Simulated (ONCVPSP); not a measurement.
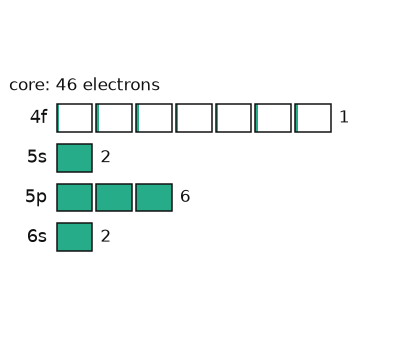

Fig. 1: The valence shells of the reference configuration: a box for each of the 2l + 1 orbitals, shaded by the share of the shell that is filled, with the electron count at the right.

Pseudopotential generation, with input and output: La

Lanthanum (La, Z = 57), core [Kr] 4d10, reference valence 4f1 5s2 5p6 6s2, valence charge 11. Level asked for: ONCV potential, PBEsol, scalar-relativistic, made with ONCVPSP 4.0.1.

### Input file
```
# ATOM AND REFERENCE CONFIGURATION
# atsym  z   nc   nv     iexc    psfile
  La 57.00    9    4  -116133      upf
#
#   n    l    f
    1    0    2.00
    2    0    2.00
    2    1    6.00
    3    0    2.00
    3    1    6.00
    3    2   10.00
    4    0    2.00
    4    1    6.00
    4    2   10.00
    4    3    1.00
    5    0    2.00
    5    1    6.00
    6    0    2.00
#
# PSEUDOPOTENTIAL AND OPTIMIZATION
# lmax
    3
#
#   l,   rc,      ep,       ncon, nbas, qcut
    0    2.95    0.00    4    7    4.20
    1    1.95    0.00    4    8    3.50
    2    3.00    0.27    5    8    3.40
    3    1.50    0.00    4    9   11.00
#
# LOCAL POTENTIAL
# lloc, lpopt,  rc(5),   dvloc0
    4    5    1.30    0.00
#
# VANDERBILT-KLEINMAN-BYLANDER PROJECTORs
# l, nproj, debl
    0    2    1.30
    1    2    1.50
    2    1    3.80
    3    2    3.80
#
# MODEL CORE CHARGE
# icmod, fcfact, rcfact
    0    0.00    0.00
#
# LOG DERIVATIVE ANALYSIS
# epsh1, epsh2, depsh
   -3.00    5.00    0.02
#
# OUTPUT GRID
# rlmax, drl
    6.00    0.01
#
# TEST CONFIGURATIONS
# ncnf
    4
# nvcnf
#   n    l    f
    5
    4    3    0.00
    5    0    2.00
    5    1    6.00
    6    0    2.00
    5    2    1.00
#
    5
    4    3    0.00
    5    0    2.00
    5    1    6.00
    6    0    1.00
    5    2    1.00
#
    5
    4    3    0.00
    5    0    2.00
    5    1    6.00
    6    0    0.00
    5    2    1.00
#
    4
    4    3    1.00
    5    0    2.00
    5    1    6.00
    6    0    1.00
#
```

Hardware: 1 CPU thread, shared host.

Run as:
```bash
oncvpsp.x < La.dat > La.out
```

### Log (extracts)
```
ONCVPSP  (Optimized Norm-Conservinng Vanderbilt PSeudopotential)
scalar-relativistic version 4.0.1

ONCVPSP  (Optimized Norm-Conservinng Vanderbilt PSeudopotential)
scalar-relativistic version 4.0.1 03/01/2019

While it is not required under the terms of the GNU GPL, it is
suggested that you cite D. R. Hamann, Phys. Rev. B 88, 085117 (2013)
in any publication utilizing these pseudopotentials.

LXC   Exchange
LXC     Perdew, Burke & Ernzerhof SOL (GGA)
LXC   Correlation
LXC     Perdew, Burke & Ernzerhof SOL (GGA)

sratom123: lschfb convergence ERROR n,l,iter=   4   3   4
```

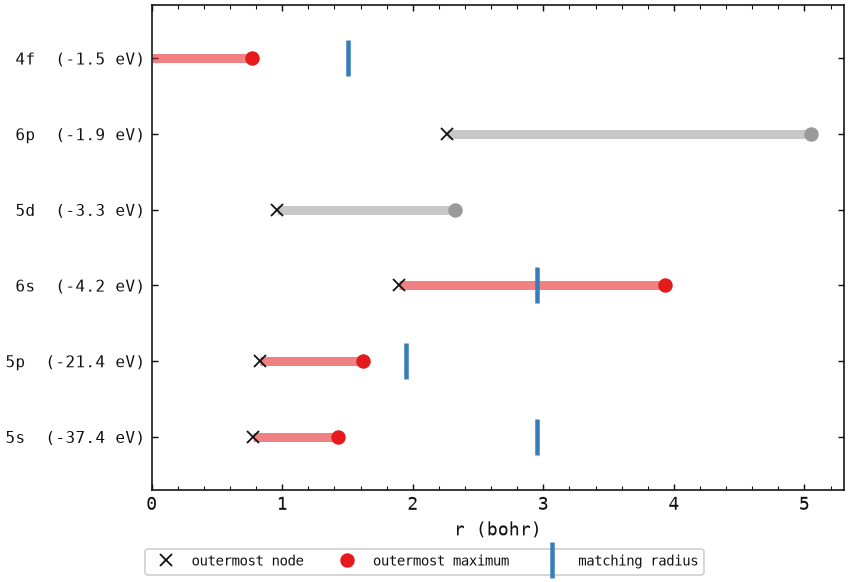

Fig. 2: Outer shells of the all-electron reference atom: each bar runs from the outermost node (or the nucleus) to the outermost maximum of u(r); the tick is the radius chosen for the pseudo-wave. Shells without a tick have no pseudo-wave of their own. Levels, nodes and maxima are from ld1.x, scalar-relativistic.

- Radii against the shells: 5s: 2.95 bohr, outside the maximum; 5p: 1.95 bohr, outside the maximum; 6s: 2.95 bohr, between node and maximum; 4f: 1.50 bohr, outside the maximum.

### What the run reported

```tsv
quantity	value
outcome	refused by the program
```

### Diagnosis

The generator stopped with the message “sratom123: lschfb convergence ERROR n,l,iter= 4 3 4”. In words: the all-electron bound-state solver failed for one shell.

Run time: the ONCVPSP run behind this lasted 0.07 s of wall time on one thread (processor not recorded).
